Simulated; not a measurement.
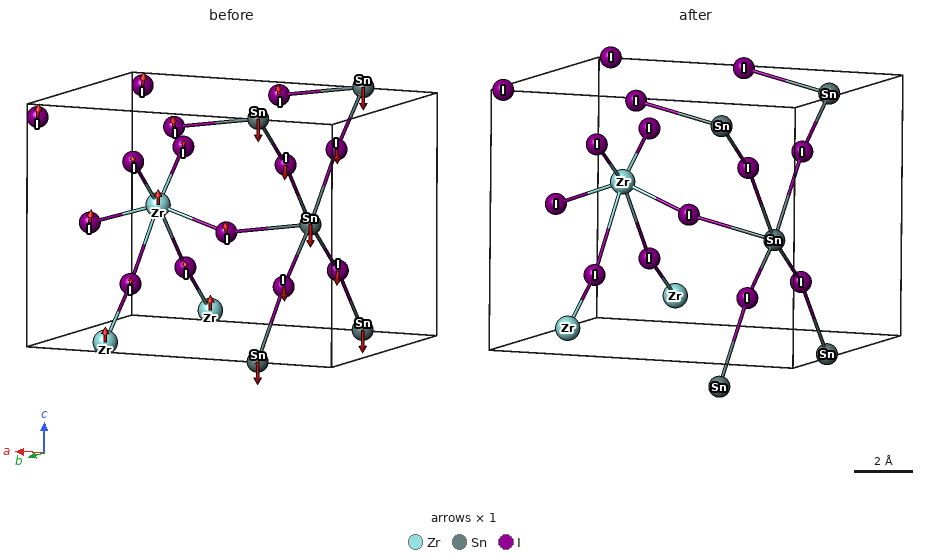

The structure of crystalline ZrSnI6 (built on the MoWO6-8 type type) before (left) and after (right) a relaxation, at one scale. The red arrows give the displacements (the part carried along by the change of the cell is left out), at their true length.

A ball-and-stick model of the larger cell on standard axes (2 times the calculation's cell), seen from a free direction.

Computed with DFT, r2SCAN+rVV10, plane waves, PAW. (plane-wave cutoff 500 eV; k-point mesh 4 × 4 × 2; occupations fermi dirac; smearing width 0.03 eV; no spin polarisation; cell and atoms relaxed; force threshold 0.01 eV/Å; at most 120 steps)

Summarise the run.

Answer. The run was cut off at its time limit before the relaxation converged, so the last structure is only a point on the way. After 10 accepted moves (11 points after the start) the energy has fallen by 8.9 meV per atom. The largest force component goes from 0.15 to 0.18 eV/Å. Pressure: 0.45 GPa at the start and 0.24 GPa at the end. The line search rejected the trial step at point 7 of the run, counted from 0. The atom that moves furthest relative to the cell is the Sn atom (0.83 Å along −c). By element the largest moves are Sn 0.83 Å, Zr 0.56 Å, I 0.55 Å. The volume changes by +9.5 %, with a 11.722 → 11.681 Å (−0.4 %), b 8.537 → 8.745 Å (+2.4 %), c 8.529 → 9.155 Å (+7.3 %), β 90.2° → 91.0°. Near-neighbour distances that change, for instance: I–Sn 3.140 → 3.580 Å, I–Zr 3.337 → 3.728 Å, I–Sn 3.272 → 3.389 Å, I–Sn 2.909 → 2.792 Å. Bond angles that change, for instance: Zr–I–Sn 155.3° → 174.3°, Zr–I–Sn 154.5° → 170.4°, I–Sn–I 84.5° → 99.1°. The space group stays Cm (No. 8).

The r2SCAN+rVV10 relaxation behind this (8 atoms in its input) was stopped at its time limit after 7.6 min of wall time on 4 threads of Arm Neoverse V2, with a peak memory of 2.1 GiB. The command was `dft run input.yaml --threads 4 --pin off --max-ram 4608MiB --backend cpu --events-out ev --progress --plain --runs-dir out`. The host was shared with other jobs. The program was a development build.
